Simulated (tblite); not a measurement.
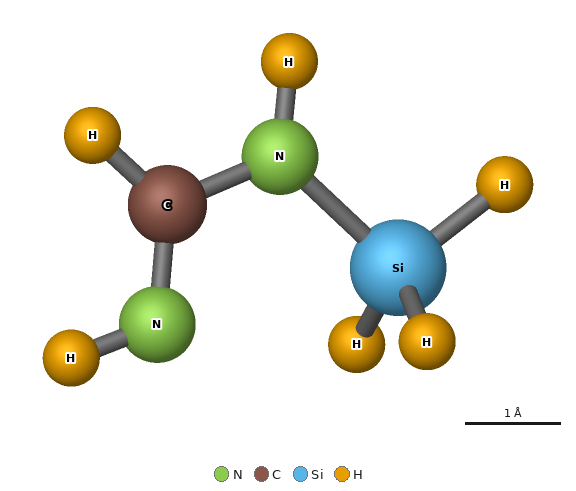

*The starting structure (ball-and-stick view, seen at a tilt).*

Bond lengths as drawn: C–H 1.10 Å, C–N 1.27 to 1.34 Å, H–N 1.01 Å, H–Si 1.46 to 1.47 Å and N–Si 1.75 Å.

## Geometry relaxation, with input and output: CH$_{6}$N$_{2}$Si (part 1 of 2)

The run: geometry relaxation of CH$_{6}$N$_{2}$Si. Method and program: GFN1-xTB, R-SCC (tblite 0.8.0).

The geometry comes from this level: GFN2-xTB.

**Input (calc.py)**
```python
import json
import numpy as np
from tblite.interface import Calculator
from tblite.interface import symbols_to_numbers
from scipy.optimize import minimize

symbols = list(map(str, np.loadtxt("molecule.xyz", skiprows=2, usecols=0, dtype=str, ndmin=1)))
numbers = np.array(symbols_to_numbers(symbols))
positions = np.loadtxt("molecule.xyz", skiprows=2, usecols=(1, 2, 3), ndmin=2) / 0.5291772

calculator = Calculator("GFN1-xTB", numbers, positions, charge=0, uhf=0)
calculator.set("verbosity", 0)
calculator.set("accuracy", 0.01)
last, frames, energies, grads = [None], [], [], []

def fun(x):
    calculator.update(x.reshape(-1, 3))
    last[0] = calculator.singlepoint(last[0])
    return float(last[0].get('energy')), last[0].get('gradient').ravel()

def show(x):
    e, g = fun(x)
    frames.append(x.reshape(-1, 3).tolist())
    energies.append(e)
    grads.append(g.reshape(-1, 3).tolist())
    print(f"{len(energies) - 1:4d} {e:16.9f} {np.abs(g).max():12.3e} {np.linalg.norm(g):12.3e}")

print("step      energy/Eh       max grad     grad norm")
show(positions.ravel())
opt = minimize(fun, positions.ravel(), jac=True, method="BFGS", callback=show, options={"gtol": 3e-05, "maxiter": 500})
print("converged:", opt.success, "-", opt.message)
fun(opt.x)
result = last[0]
final = opt.x.reshape(-1, 3)
print("final geometry (angstrom)")
for s, p in zip(symbols, final * 0.529177210903):
    print(f"{s:<2} {p[0]:12.6f} {p[1]:12.6f} {p[2]:12.6f}")
print(f"E(total): {result.get('energy') * 627.5095:.8f} kcal/mol")
eps = np.atleast_2d(result.get("orbital-energies")) * 27.211386
occ = np.atleast_2d(result.get("orbital-occupations"))
filled = occ.sum(axis=0) if eps.shape[0] == 1 else occ[0]
homo = np.nonzero(filled > 0.5)[0].max()
print("  MO   occupation   energy/eV")
for i in range(max(0, homo - 4), min(eps.shape[1], homo + 5)):
    print(f"{i + 1:4d} {filled[i]:10.4f} {eps[0, i]:12.4f}")
mu = result.get("dipole") * 2.541746
print(f"Dipole moment: {np.linalg.norm(mu):.4f} D, components " + " ".join(f"{c:.4f}" for c in mu))
q = result.get("charges")
print("Charges:", " ".join(f"{s}{i + 1}={c:+.4f}" for i, (s, c) in enumerate(zip(symbols, q))))
out = {k: np.asarray(result.get(k)).tolist() for k in ("energy", "gradient", "charges", "dipole", "orbital-energies", "orbital-occupations")}
out.update(symbols=symbols, positions=(positions * 0.529177210903).tolist(), final=final.tolist(), frames=frames, step_energies=energies, grads=grads, success=bool(opt.success))
json.dump(out, open("results.json", "w"))
```

**File molecule.xyz**
```
10
start geometry
N     -1.373760     0.687900    -0.393500
C     -0.191140     1.138320    -0.428810
N      0.797370     0.319810    -0.027750
Si     0.302210    -1.277110     0.489310
H     -2.097780     1.326770    -0.702970
H      0.112310     2.143210    -0.758490
H      1.740080     0.668430    -0.046310
H     -0.319530    -1.970670    -0.630830
H     -0.562650    -1.153890     1.655330
H      1.592880    -1.882770     0.844030
```

Hardware: 1 thread of Intel Xeon @ 2.50GHz (Skylake/Cascade Lake), 189 GiB of memory available, shared host.

Command:
```bash
python calc.py
```

**Log**
```
step      energy/Eh       max grad     grad norm
   0    -13.626898124    2.244e-02    4.263e-02
   1    -13.627987105    7.345e-03    1.780e-02
   2    -13.628367727    7.365e-03    1.580e-02
   3    -13.628958398    9.654e-03    1.871e-02
   4    -13.629744805    1.338e-02    2.501e-02
   5    -13.630779071    1.404e-02    3.041e-02
   6    -13.632457597    1.411e-02    3.451e-02
   7    -13.634904515    1.533e-02    3.592e-02
   8    -13.636585855    1.181e-02    2.890e-02
   9    -13.637687741    7.919e-03    2.096e-02
  10    -13.638458719    9.634e-03    2.195e-02
  11    -13.639447861    1.322e-02    2.539e-02
  12    -13.640762663    1.099e-02    2.492e-02
  13    -13.641529106    7.528e-03    1.952e-02
  14    -13.642081006    6.438e-03    1.474e-02
  15    -13.642439153    7.657e-03    1.224e-02
  16    -13.642639020    6.049e-03    9.501e-03
  17    -13.642752310    4.135e-03    6.311e-03
  18    -13.642803484    2.443e-03    4.745e-03
  19    -13.642838084    2.096e-03    4.318e-03
  20    -13.642865451    1.686e-03    3.575e-03
  21    -13.642881349    1.545e-03    2.831e-03
  22    -13.642893489    1.356e-03    2.705e-03
  23    -13.642908229    1.130e-03    2.863e-03
  24    -13.642924924    1.223e-03    2.986e-03
  25    -13.642939685    1.208e-03    2.733e-03
  26    -13.642951072    1.094e-03    2.304e-03
  27    -13.642959362    1.012e-03    1.836e-03
  28    -13.642964359    7.087e-04    1.322e-03
  29    -13.642966702    4.287e-04    9.579e-04
  30    -13.642968051    3.522e-04    8.203e-04
  31    -13.642969270    3.708e-04    7.895e-04
  32    -13.642970406    4.150e-04    7.354e-04
  33    -13.642971271    3.264e-04    6.275e-04
  34    -13.642971884    2.613e-04    5.367e-04
  35    -13.642972357    2.152e-04    4.544e-04
  36    -13.642972673    1.511e-04    3.247e-04
  37    -13.642972810    1.078e-04    1.853e-04
  38    -13.642972851    5.336e-05    1.115e-04
  39    -13.642972867    4.732e-05    8.376e-05
  40    -13.642972878    2.562e-05    7.461e-05
converged: True - Optimization terminated successfully.
final geometry (angstrom)
N     -1.148229     0.449416    -0.285057
C     -0.063751     1.145733    -0.416945
N      0.994745     0.414346    -0.040394
Si     0.101379    -1.091659     0.401655
H     -2.029468     0.878147    -0.534177
H      0.008251     2.173208    -0.777206
H      1.914235     0.821116    -0.086199
H     -0.398820    -1.868076    -0.709979
H     -0.652151    -1.029606     1.633349
H      1.273799    -1.892626     0.814964
E(total): -8561.09508936 kcal/mol
  MO   occupation   energy/eV
   8     2.0000     -13.5261
   9     2.0000     -12.2779
  10     2.0000     -12.0618
  11     2.0000     -11.3861
  12     2.0000     -11.2941
  13     0.0000      -7.0105
  14     0.0000      -4.3014
  15     0.0000      -3.3258
  16     0.0000      -2.7765
Dipole moment: 5.4098 D, components -0.0153 5.0927 -1.8249
Charges: N1=-0.3901 C2=+0.3070 N3=-0.3681 Si4=+0.2723 H5=+0.2071 H6=+0.0187 H7=+0.2117 H8=-0.0737 H9=-0.0737 H10=-0.1112
```

**Trajectory as extended XYZ (Å, eV, eV/Å), 41 frames, from step=0 to step=40**
```
10
Properties=species:S:1:pos:R:3:forces:R:3 step=0 energy=-370.80679
N    -1.3738    0.6879   -0.3935   -0.0841  -0.8690   0.2979
C    -0.1911    1.1383   -0.4288   -0.0308   1.1541  -0.4159
N     0.7974    0.3198   -0.0278    0.8561  -0.9279   0.4280
Si    0.3022   -1.2771    0.4893   -0.4459   0.1950  -0.1117
H    -2.0978    1.3268   -0.7030   -0.0750   0.0862  -0.0380
H     0.1123    2.1432   -0.7585   -0.1402   0.0534  -0.0333
H     1.7401    0.6684   -0.0463    0.0699   0.3390  -0.1185
H    -0.3195   -1.9707   -0.6308    0.0820   0.0539   0.2248
H    -0.5626   -1.1539    1.6553    0.1238  -0.0961  -0.1899
H     1.5929   -1.8828    0.8440   -0.3557   0.0114  -0.0434
10
Properties=species:S:1:pos:R:3:forces:R:3 step=1 energy=-370.83642
N    -1.3746    0.6790   -0.3904    0.2520  -0.3026   0.1300
C    -0.1915    1.1502   -0.4331    0.0062  -0.0895   0.0354
N     0.8062    0.3103   -0.0233    0.1642  -0.1225   0.0636
Si    0.2976   -1.2751    0.4882   -0.3442   0.1021  -0.0691
H    -2.0985    1.3277   -0.7034    0.0499  -0.1268   0.0524
H     0.1109    2.1438   -0.7588   -0.0809   0.2854  -0.1104
H     1.7408    0.6719   -0.0475    0.2126   0.3076  -0.0912
H    -0.3187   -1.9701   -0.6285    0.0442   0.0272   0.1694
H    -0.5614   -1.1549    1.6534    0.0738  -0.0845  -0.1372
H     1.5892   -1.8826    0.8436   -0.3777   0.0037  -0.0429
10
Properties=species:S:1:pos:R:3:forces:R:3 step=2 energy=-370.84678
N    -1.3715    0.6732   -0.3881    0.1185  -0.1111   0.0472
C    -0.1914    1.1515   -0.4335    0.1892  -0.2413   0.1090
N     0.8102    0.3067   -0.0216    0.0980   0.1898  -0.0552
Si    0.2922   -1.2734    0.4870   -0.2388   0.0801  -0.0516
H    -2.0981    1.3262   -0.7028    0.1579  -0.2694   0.1154
H     0.1095    2.1476   -0.7603   -0.1018   0.1955  -0.0800
H     1.7437    0.6766   -0.0490    0.1379   0.2345  -0.0733
H    -0.3179   -1.9696   -0.6258    0.0014  -0.0050   0.1022
H    -0.5602   -1.1562    1.6512    0.0165  -0.0699  -0.0731
H     1.5836   -1.8826    0.8429   -0.3787  -0.0032  -0.0404
10
Properties=species:S:1:pos:R:3:forces:R:3 step=3 energy=-370.86285
N    -1.3665    0.6628   -0.3841    0.1904   0.0986  -0.0191
C    -0.1876    1.1514   -0.4330    0.2122  -0.3162   0.1368
N     0.8185    0.3044   -0.0198    0.0301   0.4964  -0.1721
Si    0.2809   -1.2695    0.4846   -0.0491   0.1173  -0.0476
H    -2.0946    1.3196   -0.6999    0.2236  -0.3887   0.1648
H     0.1057    2.1553   -0.7635   -0.1388  -0.0157  -0.0073
H     1.7494    0.6869   -0.0522    0.0589   0.1312  -0.0450
H    -0.3170   -1.9691   -0.6206   -0.0815  -0.0647  -0.0355
H    -0.5583   -1.1591    1.6471   -0.0955  -0.0349   0.0547
H     1.5694   -1.8825    0.8414   -0.3503  -0.0233  -0.0298
10
Properties=species:S:1:pos:R:3:forces:R:3 step=4 energy=-370.88425
N    -1.3546    0.6471   -0.3775    0.1840   0.2140  -0.0585
C    -0.1799    1.1489   -0.4311    0.2992  -0.1785   0.0943
N     0.8331    0.3066   -0.0188   -0.0516   0.6878  -0.2496
Si    0.2627   -1.2611    0.4798    0.1903   0.2480  -0.0722
H    -2.0864    1.3040   -0.6934    0.2597  -0.4926   0.2048
H     0.0975    2.1661   -0.7681   -0.1755  -0.3150   0.0976
H     1.7592    0.7048   -0.0579    0.0042   0.0176  -0.0100
H    -0.3168   -1.9695   -0.6131   -0.1971  -0.1420  -0.2372
H    -0.5571   -1.1642    1.6417   -0.2526   0.0246   0.2358
H     1.5422   -1.8829    0.8385   -0.2605  -0.0638  -0.0050
10
Properties=species:S:1:pos:R:3:forces:R:3 step=5 energy=-370.91239
N    -1.3358    0.6270   -0.3688    0.2528   0.2210  -0.0497
C    -0.1666    1.1459   -0.4285    0.2355   0.0294   0.0102
N     0.8525    0.3157   -0.0197   -0.0558   0.7218  -0.2628
Si    0.2406   -1.2458    0.4722    0.3365   0.4067  -0.1153
H    -2.0731    1.2778   -0.6824    0.2175  -0.5264   0.2106
H     0.0844    2.1763   -0.7731   -0.1656  -0.5493   0.1840
H     1.7729    0.7295   -0.0657   -0.0290  -0.0923   0.0266
H    -0.3192   -1.9716   -0.6063   -0.2982  -0.1926  -0.4256
H    -0.5586   -1.1705    1.6376   -0.3899   0.0974   0.3909
H     1.5029   -1.8843    0.8347   -0.1036  -0.1157   0.0312
10
Properties=species:S:1:pos:R:3:forces:R:3 step=6 energy=-370.95807
N    -1.3023    0.5962   -0.3549    0.2702   0.1156  -0.0044
C    -0.1445    1.1429   -0.4249    0.1360   0.3377  -0.1139
N     0.8828    0.3358   -0.0233   -0.0256   0.6022  -0.2182
Si    0.2087   -1.2164    0.4586    0.3465   0.5588  -0.1689
H    -2.0506    1.2316   -0.6632    0.1076  -0.5255   0.1960
H     0.0623    2.1866   -0.7788   -0.1019  -0.7255   0.2553
H     1.7948    0.7675   -0.0777   -0.0124  -0.1947   0.0667
H    -0.3262   -1.9771   -0.6005   -0.3725  -0.1873  -0.5777
H    -0.5655   -1.1792    1.6355   -0.4884   0.1926   0.4857
H     1.4405   -1.8881    0.8292    0.1406  -0.1739   0.0795
10
Properties=species:S:1:pos:R:3:forces:R:3 step=7 energy=-371.02465
N    -1.2433    0.5455   -0.3315    0.2654  -0.0205   0.0517
C    -0.1074    1.1424   -0.4205   -0.0680   0.6584  -0.2533
N     0.9324    0.3749   -0.0312    0.0461   0.3265  -0.1143
Si    0.1588   -1.1607    0.4337    0.1560   0.5213  -0.1754
H    -2.0131    1.1492   -0.6293   -0.0845  -0.5064   0.1657
H     0.0254    2.1957   -0.7855    0.0322  -0.7882   0.2926
H     1.8317    0.8279   -0.0966    0.0708  -0.2762   0.1080
H    -0.3422   -1.9877   -0.5977   -0.3822  -0.0507  -0.6122
H    -0.5825   -1.1908    1.6373   -0.4899   0.3212   0.4175
H     1.3404   -1.8965    0.8214    0.4542  -0.1854   0.1198
10
Properties=species:S:1:pos:R:3:forces:R:3 step=8 energy=-371.07040
N    -1.1932    0.5071   -0.3130    0.1436  -0.0695   0.0600
C    -0.0792    1.1478   -0.4194   -0.1475   0.6075  -0.2425
N     0.9705    0.4115   -0.0397    0.0534   0.0282  -0.0089
Si    0.1211   -1.1114    0.4123   -0.0314   0.1185  -0.0518
H    -1.9847    1.0773   -0.6004   -0.2351  -0.4676   0.1348
H    -0.0029    2.1933   -0.7871    0.1332  -0.5099   0.2021
H     1.8620    0.8716   -0.1100    0.2030  -0.2363   0.1102
H    -0.3596   -1.9962   -0.6031   -0.3056   0.1807  -0.4604
H    -0.6020   -1.1955    1.6437   -0.3669   0.4128   0.1667
H     1.2680   -1.9054    0.8167    0.5533  -0.0646   0.0898
10
Properties=species:S:1:pos:R:3:forces:R:3 step=9 energy=-371.10039
N    -1.1861    0.5075   -0.3121    0.0732  -0.2351   0.1083
C    -0.0785    1.1551   -0.4221   -0.0849   0.1783  -0.0775
N     0.9707    0.4213   -0.0432    0.0783  -0.1846   0.0696
Si    0.1219   -1.1041    0.4097   -0.1375  -0.0885   0.0126
H    -1.9851    1.0624   -0.5952   -0.3261  -0.3641   0.0891
H    -0.0031    2.1810   -0.7826    0.1483   0.0741  -0.0076
H     1.8663    0.8687   -0.1085    0.2658  -0.1411   0.0825
H    -0.3675   -1.9955   -0.6142   -0.2022   0.3128  -0.2768
H    -0.6118   -1.1885    1.6500   -0.2220   0.4072  -0.0360
H     1.2731   -1.9079    0.8183    0.4071   0.0410   0.0359
10
Properties=species:S:1:pos:R:3:forces:R:3 step=10 energy=-371.12137
N    -1.1821    0.5067   -0.3109   -0.0349  -0.2483   0.0972
C    -0.0795    1.1609   -0.4245    0.0119  -0.2444   0.0891
N     0.9700    0.4256   -0.0450    0.1062  -0.2371   0.0907
Si    0.1229   -1.1020    0.4088   -0.1554  -0.2074   0.0543
H    -1.9911    1.0489   -0.5912   -0.2865  -0.3422   0.0867
H    -0.0001    2.1737   -0.7795    0.1409   0.4954  -0.1613
H     1.8718    0.8625   -0.1056    0.2135  -0.1086   0.0648
H    -0.3757   -1.9903   -0.6263   -0.1143   0.3834  -0.1325
H    -0.6216   -1.1773    1.6541   -0.1051   0.3771  -0.1718
H     1.2854   -1.9087    0.8200    0.2237   0.1321  -0.0172
10
Properties=species:S:1:pos:R:3:forces:R:3 step=11 energy=-371.14828
N    -1.1732    0.4978   -0.3061   -0.1348  -0.1459   0.0442
C    -0.0774    1.1652   -0.4260    0.1196  -0.5336   0.2100
N     0.9754    0.4306   -0.0464    0.0792  -0.2279   0.0833
Si    0.1176   -1.0975    0.4064   -0.0991  -0.3112   0.0983
H    -1.9992    1.0198   -0.5819   -0.1623  -0.3464   0.1036
H     0.0026    2.1724   -0.7785    0.1060   0.6799  -0.2334
H     1.8843    0.8579   -0.1026    0.0974  -0.0989   0.0483
H    -0.3889   -1.9790   -0.6431   -0.0187   0.4268   0.0137
H    -0.6367   -1.1587    1.6568    0.0168   0.3251  -0.2893
H     1.2954   -1.9084    0.8213   -0.0042   0.2321  -0.0788
10
Properties=species:S:1:pos:R:3:forces:R:3 step=12 energy=-371.18406
N    -1.1599    0.4800   -0.2972   -0.1564   0.0598  -0.0408
C    -0.0716    1.1667   -0.4261    0.1963  -0.5649   0.2369
N     0.9872    0.4348   -0.0470   -0.0116  -0.1661   0.0502
Si    0.1063   -1.0935    0.4034    0.0381  -0.3389   0.1244
H    -2.0127    0.9675   -0.5651    0.0468  -0.3213   0.1206
H     0.0070    2.1791   -0.7801    0.0291   0.4856  -0.1747
H     1.9058    0.8514   -0.0979   -0.1027  -0.1060   0.0283
H    -0.4097   -1.9555   -0.6684    0.0964   0.4122   0.1707
H    -0.6600   -1.1257    1.6565    0.1548   0.2218  -0.3728
H     1.3074   -1.9047    0.8218   -0.2907   0.3178  -0.1426
10
Properties=species:S:1:pos:R:3:forces:R:3 step=13 energy=-371.20492
N    -1.1532    0.4685   -0.2917   -0.0309   0.1427  -0.0616
C    -0.0663    1.1638   -0.4245    0.1571  -0.3155   0.1452
N     0.9953    0.4332   -0.0459   -0.0931  -0.1032   0.0194
Si    0.0990   -1.0949    0.4029    0.1397  -0.2246   0.0949
H    -2.0208    0.9315   -0.5534    0.1169  -0.2393   0.1008
H     0.0100    2.1880   -0.7828   -0.0177   0.0873  -0.0379
H     1.9180    0.8464   -0.0947   -0.2056  -0.1186   0.0210
H    -0.4212   -1.9355   -0.6815    0.1329   0.3306   0.1968
H    -0.6722   -1.1026    1.6513    0.1877   0.1436  -0.3314
H     1.3112   -1.8984    0.8203   -0.3871   0.2969  -0.1472
10
Properties=species:S:1:pos:R:3:forces:R:3 step=14 energy=-371.21994
N    -1.1478    0.4609   -0.2882    0.0997   0.1236  -0.0413
C    -0.0608    1.1594   -0.4221    0.0588  -0.0228   0.0267
N     1.0009    0.4295   -0.0442   -0.1267  -0.0544   0.0002
Si    0.0945   -1.0976    0.4033    0.1897  -0.0428   0.0347
H    -2.0237    0.9053   -0.5444    0.0917  -0.1336   0.0608
H     0.0108    2.1949   -0.7852   -0.0268  -0.2575   0.0856
H     1.9235    0.8436   -0.0931   -0.2182  -0.1275   0.0225
H    -0.4261   -1.9187   -0.6858    0.1146   0.2158   0.1319
H    -0.6766   -1.0870    1.6427    0.1484   0.0936  -0.2118
H     1.3052   -1.8904    0.8170   -0.3311   0.2056  -0.1094
10
Properties=species:S:1:pos:R:3:forces:R:3 step=15 energy=-371.22968
N    -1.1428    0.4573   -0.2864    0.1218   0.0359  -0.0056
C    -0.0565    1.1560   -0.4200   -0.0310   0.1613  -0.0548
N     1.0030    0.4256   -0.0428   -0.0958  -0.0369  -0.0002
Si    0.0939   -1.0996    0.4039    0.1598   0.1381  -0.0333
H    -2.0236    0.8883   -0.5383    0.0373  -0.0416   0.0219
H     0.0104    2.1963   -0.7858   -0.0091  -0.3937   0.1383
H     1.9235    0.8412   -0.0923   -0.1594  -0.1184   0.0254
H    -0.4266   -1.9055   -0.6851    0.0736   0.1068   0.0336
H    -0.6761   -1.0772    1.6337    0.0820   0.0679  -0.0766
H     1.2947   -1.8823    0.8132   -0.1792   0.0808  -0.0488
10
Properties=species:S:1:pos:R:3:forces:R:3 step=16 energy=-371.23512
N    -1.1384    0.4558   -0.2854    0.0489  -0.0377   0.0149
C    -0.0540    1.1551   -0.4192   -0.0754   0.1563  -0.0627
N     1.0028    0.4234   -0.0423   -0.0430  -0.0392   0.0083
Si    0.0957   -1.0987    0.4037    0.0746   0.2251  -0.0727
H    -2.0228    0.8775   -0.5343    0.0057   0.0121  -0.0009
H     0.0100    2.1925   -0.7845    0.0124  -0.3110   0.1127
H     1.9215    0.8383   -0.0914   -0.0749  -0.0898   0.0242
H    -0.4260   -1.8966   -0.6844    0.0481   0.0438  -0.0282
H    -0.6748   -1.0706    1.6275    0.0417   0.0561   0.0038
H     1.2859   -1.8767    0.8102   -0.0382  -0.0156   0.0008
10
Properties=species:S:1:pos:R:3:forces:R:3 step=17 energy=-371.23820
N    -1.1366    0.4560   -0.2854   -0.0271  -0.0886   0.0260
C    -0.0542    1.1554   -0.4191   -0.0746   0.0310  -0.0207
N     1.0006    0.4218   -0.0420    0.0012  -0.0357   0.0132
Si    0.0991   -1.0963    0.4032   -0.0165   0.2126  -0.0769
H    -2.0231    0.8727   -0.5325   -0.0159   0.0421  -0.0142
H     0.0109    2.1863   -0.7822    0.0239  -0.1188   0.0460
H     1.9187    0.8337   -0.0901   -0.0025  -0.0530   0.0187
H    -0.4250   -1.8905   -0.6850    0.0447   0.0229  -0.0430
H    -0.6736   -1.0654    1.6244    0.0350   0.0489   0.0262
H     1.2831   -1.8736    0.8089    0.0319  -0.0614   0.0246
10
Properties=species:S:1:pos:R:3:forces:R:3 step=18 energy=-371.23960
N    -1.1363    0.4551   -0.2851   -0.0727  -0.0796   0.0183
C    -0.0551    1.1555   -0.4192   -0.0505  -0.0746   0.0189
N     0.9995    0.4212   -0.0420    0.0130  -0.0192   0.0090
Si    0.1005   -1.0925    0.4019   -0.0508   0.1256  -0.0490
H    -2.0236    0.8705   -0.5318   -0.0136   0.0429  -0.0143
H     0.0117    2.1820   -0.7806    0.0220   0.0147  -0.0018
H     1.9177    0.8307   -0.0891    0.0306  -0.0277   0.0132
H    -0.4243   -1.8875   -0.6864    0.0514   0.0261  -0.0334
H    -0.6731   -1.0620    1.6236    0.0440   0.0458   0.0178
H     1.2830   -1.8731    0.8087    0.0268  -0.0541   0.0215
10
Properties=species:S:1:pos:R:3:forces:R:3 step=19 energy=-371.24054
N    -1.1395    0.4556   -0.2857   -0.0603  -0.0775   0.0190
C    -0.0578    1.1545   -0.4191   -0.0186  -0.1078   0.0341
N     0.9970    0.4192   -0.0416    0.0176   0.0066   0.0005
Si    0.1027   -1.0906    0.4015   -0.0604   0.0384  -0.0190
H    -2.0253    0.8732   -0.5329   -0.0249   0.0430  -0.0157
H     0.0138    2.1792   -0.7793    0.0098   0.0707  -0.0231
H     1.9159    0.8262   -0.0876    0.0401  -0.0090   0.0074
H    -0.4224   -1.8849   -0.6877    0.0548   0.0283  -0.0257
H    -0.6713   -1.0591    1.6233    0.0489   0.0428   0.0113
H     1.2868   -1.8732    0.8091   -0.0070  -0.0355   0.0112
```

The tblite run behind this (10 atoms in its input) took 2.2 s of wall time on one thread of Intel Xeon at 2.5 GHz (Skylake/Cascade Lake). The machine was shared with other jobs, which can slow a run.
